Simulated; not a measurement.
**LaRu2Si2 (ThCr2Si2 type): how the settings move a calculation**

Question: which choices in the input matter for LaRu2Si2 (ThCr2Si2 type)?

Method: reference: DFT PBE, scalar-relativistic, plane waves, PAW.

2 further runs of the same task are left out: 1 that didn't finish, 1 set aside as unsound or not needed. Runs told in other sessions of the task aren't counted.

## (1) Starting point

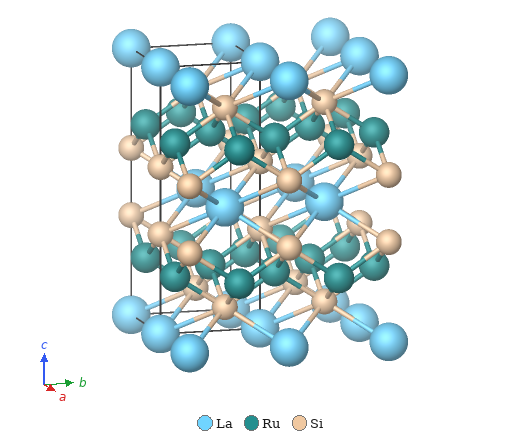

Start, viewed slightly off an axis; lanthanum blue, ruthenium teal, silicon light orange. 2×2×1 cells are drawn. Atoms on the faces are drawn again on the opposite ones. The cell drawn here is the conventional one.

Structure file:

```xyz
5
Lattice="-2.0374 2.0374 5.3354 2.0374 -2.0374 5.3354 2.0374 2.0374 -5.3354" Properties=species:S:1:pos:R:3 pbc="T T T"
La    0.0000    0.0000    0.0000
Ru    0.0000    2.0374    2.6677
Ru    2.0374    0.0000    2.6677
Si    0.0000    0.0000    3.9909
Si    0.0000    0.0000    6.6800
```

## (2) Reference

Input file input.yaml:

```yaml
crystal:
  lattice:
    - [-2.0373522142, 2.0373522142, 5.3354421846]
    - [2.0373522142, -2.0373522142, 5.3354421846]
    - [2.0373522142, 2.0373522142, -5.3354421846]
  atoms:
    - { symbol: La, position: [0.0, 0.0, 0.0] }
    - { symbol: Ru, position: [0.75, 0.25, 0.5] }
    - { symbol: Ru, position: [0.25, 0.75, 0.5] }
    - { symbol: Si, position: [0.374, 0.374, 0.0] }
    - { symbol: Si, position: [0.626, 0.626, 0.0] }
basis:
  ecutwfc: 420
  ecutrho_ratio: 4
kpoints:
  mp_grid: { grid: [8, 8, 8] }
hamiltonian:
  xc: pbe
scf:
  occupations: { method: gaussian, width: 0.05 }
output:
  forces: true
  stress: true
  eigenvalues: true
relax:
  f_tol: 0.015
  max_steps: 40
  cell: { stress_tol: 0.15, fix: [volume] }
```

Started as:

```sh
$ dft run input.yaml --threads 8 --pin off --max-ram 12288MiB --backend cpu --events-out ev --progress --plain --runs-dir out
```

From the output:

```text
[...]
Basis set: ecut = 420 eV, 1717 PW (Γ), FFT grids on a1+a3, a2+a3, a3, exchange–correlation on 60×60×90 points (8 copies of the dense FFT grid, shifted against one another)
[...]
k-points: 59 of 512
[...]
SCF iter   1: F=—  HF=-19283.039463 eV  |F-HF|=—  |Δ(HF+E_count)|=         —  Δρ=2.70e-3  dr2=5.08e-3  ethr=1.77e-3  ⟨swp⟩=5.5  Hψ=6902  notcnv=0
preconditioner: auto → Kerker (q_TF=auto, 2.488 Å⁻¹)  [metal: Δε(μ)=0.012 eV  Ē_g=7.172 eV  σ=0.050 eV  W_gap=0.13  n_scr=32 (ndim 8)  ℏωp=22.7 eV  f_vac=0.000  D(μ)=4.98/eV (n_scr^D=36)]
SCF iter   2: F=—  HF=-19283.040443 eV  |F-HF|=—  |Δ(HF+E_count)|=   9.79e-4  Δρ=1.50e-3  dr2=1.88e-3  ethr=9.96e-6  ⟨swp⟩=2.1  Hψ=3758  notcnv=0  defer=2
[...]
relax step   1: F+E_penalty+E_count = -19283.04011091 eV  Δ(F+E_penalty+E_count) = +0.000e0 eV  max|allowed force component| = 1.113e0 eV/Å  Δτ_max = 0.0000 Å  P = +0.354 GPa  Ω = 88.586 Å³  fix = [volume]  reactions: volume +0.354 GPa  (6 SCF iters, dr2 thres
Basis set: ecut = 420 eV, 1677 PW (Γ), FFT grids on a1+a3, a2+a3, a3, exchange–correlation on 60×60×90 points (8 copies of the dense FFT grid, shifted against one another)
[...]
relax step   2: F+E_penalty+E_count = -19283.37060332 eV  Δ(F+E_penalty+E_count) = -3.305e-1 eV  max|allowed force component| = 5.931e-1 eV/Å  Δτ_max = 0.0690 Å  P = +0.845 GPa  Ω = 88.586 Å³  energy of the carried Pulay correction = +9.854e-16 eV  fix = [volu
Basis set: ecut = 420 eV, 1713 PW (Γ), FFT grids on a1+a3, a2+a3, a3, exchange–correlation on 60×60×90 points (8 copies of the dense FFT grid, shifted against one another)
[...]
relax step   3: F+E_penalty+E_count = -19283.42545641 eV  Δ(F+E_penalty+E_count) = -5.485e-2 eV  max|allowed force component| = 7.550e-2 eV/Å  Δτ_max = 0.0639 Å  P = +1.399 GPa  Ω = 88.586 Å³  fix = [volume]  reactions: volume +1.399 GPa  (7 SCF iters, dr2 thr
Basis set: ecut = 420 eV, 1693 PW (Γ), FFT grids on a1+a3, a2+a3, a3, exchange–correlation on 60×60×90 points (8 copies of the dense FFT grid, shifted against one another)
[...]
relax step   4: F+E_penalty+E_count = -19283.43585560 eV  Δ(F+E_penalty+E_count) = -1.040e-2 eV  max|allowed force component| = 3.892e-2 eV/Å  Δτ_max = 0.0093 Å  P = +1.614 GPa  Ω = 88.586 Å³  fix = [volume]  reactions: volume +1.614 GPa  (6 SCF iters, dr2 thr
[...]
relax step   5: F+E_penalty+E_count = -19283.43600926 eV  Δ(F+E_penalty+E_count) = -1.537e-4 eV  max|allowed force component| = 3.882e-3 eV/Å  Δτ_max = 0.0032 Å  P = +1.682 GPa  Ω = 88.586 Å³  energy of the carried Pulay correction = +1.305e-17 eV  fix = [volu
Basis set: ecut = 420 eV, 1693 PW (Γ), FFT grids on a1+a3, a2+a3, a3, exchange–correlation on 60×60×80 points (8 copies of the dense FFT grid, shifted against one another)
[...]
SCF iter   6: F=-19283.436456 eV  HF=-19283.436456 eV  |F-HF|=0.00e0  |Δ(HF+E_count)|=  1.46e-11  Δρ=9.50e-8  dr2=1.14e-11  ethr=1.00e-12  ⟨swp⟩=3.6  Hψ=6456  notcnv=0
[...]
relax step   6: F+E_penalty+E_count = -19283.43645569 eV  Δ(F+E_penalty+E_count) = -4.464e-4 eV  max|allowed force component| = 4.383e-3 eV/Å  Δτ_max = 0.0000 Å  P = +1.692 GPa  Ω = 88.586 Å³  fix = [volume]  reactions: volume +1.692 GPa  stress off target by 
[...]
SCF converged after 6 iterations
Free energy (F): -19283.436456 eV
[...]
E sigma→0 (E₀):  -19283.434987 eV
[...]
Fermi energy:    14.783971 eV
[...]
  P = ⅓ Tr σ = 1.6918 GPa (16.918 kbar)
[...]
--- Relaxed structure (5 steps of the walk, 5 accepted, 1 SCFs on fresh bases) ---
[...]
```

Wall time 12 s (8 threads of Arm Neoverse V1, shared host); peak memory 0.61 GiB.

## (3) Changing settings: hubbard.sites [{species: Ru, l: d, u_eff: 2.0}], hubbard.double_counting fll, lower_state_search off, preconditioner none

Input file input.yaml:

```yaml
crystal:
  lattice:
    - [-2.113397115626, 2.113397115626, 4.958387096899]
    - [2.113397115626, -2.113397115626, 4.958387096899]
    - [2.113397115626, 2.113397115626, -4.958387096899]
  atoms:
    - { symbol: La, position: [-5.852377645045e-19, -5.852377645045e-19, 4.372059936769e-35] }
    - { symbol: Ru, position: [0.75, 0.25, 0.5] }
    - { symbol: Ru, position: [0.25, 0.75, 0.5] }
    - { symbol: Si, position: [0.3621177842001, 0.3621177842001, -1.034782057877e-34] }
    - { symbol: Si, position: [0.6378822157999, 0.6378822157999, -7.75627621632e-35] }
basis:
  ecutwfc: 420
  ecutrho_ratio: 4
kpoints:
  mp_grid: { grid: [8, 8, 8] }
hamiltonian:
  xc: pbe
  hubbard: { sites: [{ species: Ru, l: d, u_eff: 2.0 }], double_counting: fll }
scf:
  occupations: { method: gaussian, width: 0.05 }
  lower_state_search: "off"
  mixing: { preconditioner: none }
output:
  forces: true
  stress: true
```

Started as:

```sh
$ dft run input.yaml --threads 8 --pin off --max-ram 12288MiB --backend cpu --events-out ev --progress --plain --runs-dir out
```

Output, shortened:

```text
Warning: RAYON_NUM_THREADS=8 ignored (pool sized by the plan → 8); use --threads N
La: projections on atomic orbitals take those of the free atom [Kr 4d10] 4f0 5s2 5p6 5d1 6s2, of charge +0.00 (hamiltonian.pseudopotentials.projection_atoms); the dataset's partial waves leave at most 1.9e-5 of an orbital's norm unspanned inside its sphere
Ru: projections on atomic orbitals take those of the free atom [Ar 3d10] 4s2 4p6 4d7 5s1, of charge +0.00 (hamiltonian.pseudopotentials.projection_atoms); the dataset's partial waves leave at most 8.1e-6 of an orbital's norm unspanned inside its sphere
Si: projections on atomic orbitals take those of the free atom [Ne] 3s2 3p2, of charge +0.00 (hamiltonian.pseudopotentials.projection_atoms); the dataset's partial waves leave at most 6.1e-8 of an orbital's norm unspanned inside its sphere
[...]
Pseudopotentials: kind: paw
Pseudopotential: La, paw, valence charge 11, recommended cutoff 420 eV (normal), La.paw
Pseudopotential: Ru, paw, valence charge 16, recommended cutoff 420 eV (normal), Ru.paw
Pseudopotential: Si, paw, valence charge 4, recommended cutoff 420 eV (normal), Si.paw
Functional definition: PBE
[...]
Crystal: 5 atoms, lattice volume = 88.586 Å³
Basis set: ecut = 420 eV, 1693 PW (Γ), exchange–correlation on 80×80×80 points (8 copies of the dense FFT grid, shifted against one another)
Bands: 31, of which v1, the nominal top of the filled ones, is band 26 counted from 1 (25 counted from 0)
Symmetry: 16 space group operations
Space group: I4/mmm (ITA 139), of the structure as read, at distance tolerance 4.5e-5 Å
k-points: 59 of 512
[...]
SCF iter   1: F=—  HF=-19285.922520 eV  |F-HF|=—  |Δ(HF+E_count)|=         —  Δρ=1.90e-1  dr2=6.59e1  ethr=3.10e-3  ⟨swp⟩=5.5  Hψ=6621  notcnv=0
[...]
SCF iter  12: F=-19279.801759 eV  HF=-19279.801759 eV  |F-HF|=3.13e-9  |Δ(HF+E_count)|=   1.30e-8  Δρ=1.88e-6  dr2=3.80e-9  ethr=1.48e-10  ⟨swp⟩=2.7  Hψ=6655  notcnv=0
[...]
SCF converged after 12 iterations
Free energy (F): -19279.801759 eV
[...]
E sigma→0 (E₀):  -19279.800329 eV
Entropy (-TS):   -0.002858 eV (-0.572 meV/atom)
Fermi energy:    14.653328 eV
[...]
--- Forces (eV/Å), atoms counted from 1 ---
  atom   1  La     0.00000000     0.00000000    -0.00000000
  atom   2  Ru     0.00000000     0.00000000     0.00000000
  atom   3  Ru     0.00000000     0.00000000     0.00000000
  atom   4  Si     0.00000000     0.00000000    -0.23833651
  atom   5  Si     0.00000000    -0.00000000     0.23833651
[...]
--- Stress (GPa, compression-positive) ---
        1.474862      -0.000000      -0.000000
        0.000000       1.474862       0.000000
        0.000000       0.000000       0.601699
  P = ⅓ Tr σ = 1.1838 GPa (11.838 kbar)
Occupation matrices written to <dir>
```

Run time: 4.6 s. Hardware: 8 threads of Arm Neoverse V1, shared host; peak memory 0.76 GiB.

Changing the Hubbard U, double counting of the Hubbard term, search for lower states and mixing moves the energy by +726.9 meV/atom, and the pressure goes from 1.7 to 1.2 GPa and the largest force goes from 0.00 to 0.24 eV/Å. The U term adds an energy of its own, so the shift says nothing about which run is better.

## (4) Changing settings: chi_scale 0.3

Input file input.yaml:

```yaml
crystal:
  lattice:
    - [-2.113397115626, 2.113397115626, 4.958387096899]
    - [2.113397115626, -2.113397115626, 4.958387096899]
    - [2.113397115626, 2.113397115626, -4.958387096899]
  atoms:
    - { symbol: La, position: [-5.852377645045e-19, -5.852377645045e-19, 4.372059936769e-35] }
    - { symbol: Ru, position: [0.75, 0.25, 0.5] }
    - { symbol: Ru, position: [0.25, 0.75, 0.5] }
    - { symbol: Si, position: [0.3621177842001, 0.3621177842001, -1.034782057877e-34] }
    - { symbol: Si, position: [0.6378822157999, 0.6378822157999, -7.75627621632e-35] }
basis:
  ecutwfc: 420
  ecutrho_ratio: 4
kpoints:
  mp_grid: { grid: [8, 8, 8] }
hamiltonian:
  xc: pbe
scf:
  occupations: { method: gaussian, width: 0.05 }
  initial_density: { chi_scale: 0.3 }
output:
  forces: true
  stress: true
```

Started as:

```sh
$ dft run input.yaml --threads 8 --pin off --max-ram 12288MiB --backend cpu --events-out ev --progress --plain --runs-dir out
```

Output, shortened:

```text
Warning: RAYON_NUM_THREADS=8 ignored (pool sized by the plan → 8); use --threads N
[...]
[... 5 set-up lines as earlier in the session ...]
[...]
Crystal: 5 atoms, lattice volume = 88.586 Å³
Basis set: ecut = 420 eV, 1693 PW (Γ), exchange–correlation on 80×80×80 points (8 copies of the dense FFT grid, shifted against one another)
Bands: 31, of which v1, the nominal top of the filled ones, is band 26 counted from 1 (25 counted from 0)
[... 2 set-up lines as earlier in the session ...]
k-points: 59 of 512
[...]
SCF iter   1: F=—  HF=-19379.171001 eV  |F-HF|=—  |Δ(HF+E_count)|=         —  Δρ=1.13e0  dr2=2.17e3  ethr=3.10e-3  ⟨swp⟩=6.0  Hψ=7197  notcnv=0
[...]
SCF iter  14: F=-19283.436456 eV  HF=-19283.436456 eV  |F-HF|=1.99e-9  |Δ(HF+E_count)|=   6.30e-8  Δρ=2.22e-6  dr2=7.35e-9  ethr=1.96e-10  ⟨swp⟩=14.6  Hψ=12741  notcnv=0
[...]
SCF converged after 14 iterations
Free energy (F): -19283.436456 eV
[...]
E sigma→0 (E₀):  -19283.434987 eV
Entropy (-TS):   -0.002937 eV (-0.587 meV/atom)
Fermi energy:    14.783979 eV
[...]
--- Forces (eV/Å), atoms counted from 1 ---
  atom   1  La     0.00000000     0.00000000     0.00000000
  atom   2  Ru    -0.00000000     0.00000000     0.00000000
  atom   3  Ru    -0.00000000     0.00000000     0.00000000
  atom   4  Si     0.00000000     0.00000000    -0.00436465
  atom   5  Si    -0.00000000     0.00000000     0.00436465
[...]
--- Stress (GPa, compression-positive) ---
        1.695509       0.000000       0.000000
        0.000000       1.695509      -0.000000
       -0.000000       0.000000       1.684542
  P = ⅓ Tr σ = 1.6919 GPa (16.919 kbar)
```

It took 4.4 s on 8 threads of Arm Neoverse V1, shared host; peak memory 0.57 GiB.

Same state: the changed start leaves the energy within 0.5 meV/atom.

## (5) Variant: mp_grid.grid [10, 10, 10]

Input file input.yaml:

```yaml
crystal:
  lattice:
    - [-2.113397115626, 2.113397115626, 4.958387096899]
    - [2.113397115626, -2.113397115626, 4.958387096899]
    - [2.113397115626, 2.113397115626, -4.958387096899]
  atoms:
    - { symbol: La, position: [-5.852377645045e-19, -5.852377645045e-19, 4.372059936769e-35] }
    - { symbol: Ru, position: [0.75, 0.25, 0.5] }
    - { symbol: Ru, position: [0.25, 0.75, 0.5] }
    - { symbol: Si, position: [0.3621177842001, 0.3621177842001, -1.034782057877e-34] }
    - { symbol: Si, position: [0.6378822157999, 0.6378822157999, -7.75627621632e-35] }
basis:
  ecutwfc: 420
  ecutrho_ratio: 4
kpoints:
  mp_grid: { grid: [10, 10, 10] }
hamiltonian:
  xc: pbe
scf:
  occupations: { method: gaussian, width: 0.05 }
output:
  forces: true
  stress: true
```

Started as:

```sh
$ dft run input.yaml --threads 8 --pin off --max-ram 12288MiB --backend cpu --events-out ev --progress --plain --runs-dir out
```

Output, shortened:

```text
Warning: RAYON_NUM_THREADS=8 ignored (pool sized by the plan → 8); use --threads N
[...]
[... 5 set-up lines as earlier in the session ...]
[...]
Crystal: 5 atoms, lattice volume = 88.586 Å³
Basis set: ecut = 420 eV, 1693 PW (Γ), exchange–correlation on 80×80×80 points (8 copies of the dense FFT grid, shifted against one another)
Bands: 31, of which v1, the nominal top of the filled ones, is band 26 counted from 1 (25 counted from 0)
[... 2 set-up lines as earlier in the session ...]
k-points: 102 of 1000
[...]
SCF iter   1: F=—  HF=-19283.437586 eV  |F-HF|=—  |Δ(HF+E_count)|=         —  Δρ=2.63e-3  dr2=8.35e-3  ethr=1.77e-3  ⟨swp⟩=5.4  Hψ=12125  notcnv=0
[...]
SCF iter   6: F=-19283.437223 eV  HF=-19283.437223 eV  |F-HF|=7.35e-9  |Δ(HF+E_count)|=   9.21e-8  Δρ=6.29e-6  dr2=3.30e-8  ethr=1.96e-10  ⟨swp⟩=5.0  Hψ=12948  notcnv=0
[...]
SCF converged after 6 iterations
Free energy (F): -19283.437223 eV
[...]
E sigma→0 (E₀):  -19283.436157 eV
Entropy (-TS):   -0.002133 eV (-0.427 meV/atom)
Fermi energy:    14.786679 eV
[...]
--- Forces (eV/Å), atoms counted from 1 ---
  atom   1  La     0.00000000     0.00000000     0.00000000
  atom   2  Ru    -0.00000000    -0.00000000     0.00000000
  atom   3  Ru     0.00000000    -0.00000000     0.00000000
  atom   4  Si     0.00000000    -0.00000000     0.00261671
  atom   5  Si     0.00000000    -0.00000000    -0.00261671
[...]
--- Stress (GPa, compression-positive) ---
        1.656671       0.000000       0.000000
        0.000000       1.656671      -0.000000
        0.000000       0.000000       1.755709
  P = ⅓ Tr σ = 1.6897 GPa (16.897 kbar)
```

Run time: 3.3 s. Hardware: 8 threads of Arm Neoverse V1, shared host; peak memory 0.64 GiB.

Changing the k-point mesh leaves the energy as it was (-0.2 meV/atom).

## (6) All runs together

```csv
run,ending,energy change,pressure (GPa),gap (eV),force (eV/Å),cycles,time
reference,converged,0,1.7,0.00,0.00,-,12 s
"1: hubbard.sites [{species: Ru, l: d, u_eff: 2.0}], hubbard.double_counting fll, lower_state_search off, preconditioner none",converged,+726.9 meV/atom (Hubbard term changed: no physical gain or loss),1.2,0.00,0.24,12,4.6 s
2: chi_scale 0.3,converged,0.0 meV/atom,1.7,0.00,0.00,14,4.4 s
"3: mp_grid.grid [10, 10, 10]",converged,-0.2 meV/atom,1.7,0.00,0.00,6,3.3 s
```

Of the converged runs whose energies compare with the reference's, «mp_grid.grid [10, 10, 10]» moves the energy most (-0.2 meV/atom). A changed U is a change of model: its shifts are not errors of convergence. The reference leaves spin out although Ru can carry a moment, so its state need not be the lowest.
